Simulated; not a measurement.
## Electronic structure of GaH₂NSTe (SMILES N[Te+2]1=[Ga-2][S]1) in real space

Input file:

```
crystal:
  periodic: [false, false, false]
  atoms:
    - {symbol: Ga, position_ang: [1.400702, -0.832710, -2.959636]}
    - {symbol: N, position_ang: [-1.540737, 0.694416, -0.824887]}
    - {symbol: S, position_ang: [0.708016, -2.036813, -1.060153]}
    - {symbol: Te, position_ang: [-1.372805, -1.075890, -1.814438]}
    - {symbol: H, position_ang: [-1.542260, 0.553915, 0.184738]}
    - {symbol: H, position_ang: [-0.788132, 1.337979, -1.064701]}
basis:
  gaussian:
    orbitals: def2-TZVPD
output:
  forces: true
  orbitals: {seedname: orbitals}
hamiltonian:
  xc: {name: PBE0}
```

Run with:

```sh
dft run input.yaml --threads 1 --pin off --max-ram 2610MiB --events-out events.jsonl --progress --plain --runs-dir runs
```

Geometry: PBE0-D3(BJ)/def2-SVP; core potentials replace the inner electrons of Te.

The calculation used isolated molecule in a Gaussian basis; Kohn-Sham density functional theory, functional PBE0.

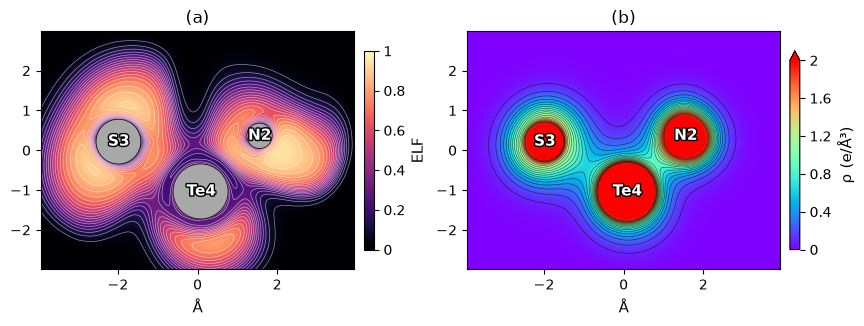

Figure 1. (a) ELF; (b) electron density on the plane of atoms N2, Te4 and S3. Grey discs cover the atomic cores in the ELF map.

> Read the bonding off the picture.

Atoms in the plane: N, S and Te.
Te–N (2.04 Å): the density is about 0.86 e/Å³ at the midpoint; the ELF peaks at about 0.85 between the atoms; a shared but strongly polarised pair.
Te–S (2.41 Å): ρ is about 0.63 e/Å³ halfway; the ELF peaks at about 0.75 between the atoms, as expected for a covalent bond.
The ELF also peaks beside Te4, S3 and N2, away from the bonds: lone-pair regions.

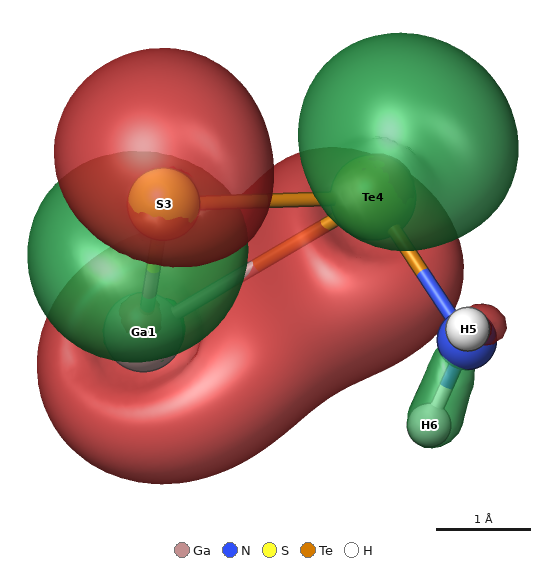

Figure 2. The HOMO at ±0.08 Å⁻³ᐟ² (green and red are the two phases), seen at a tilt.

> What is the character of this orbital?

It lies mainly on S3 (about 40 %), Te4 (about 30 %) and Ga1 (about 30 %). Its energy is −6.47 eV.

The run behind this (6 atoms in its input) needed 49 s of wall time on one thread of AMD EPYC (Zen 3). The host was shared with other jobs. The program was a development build.
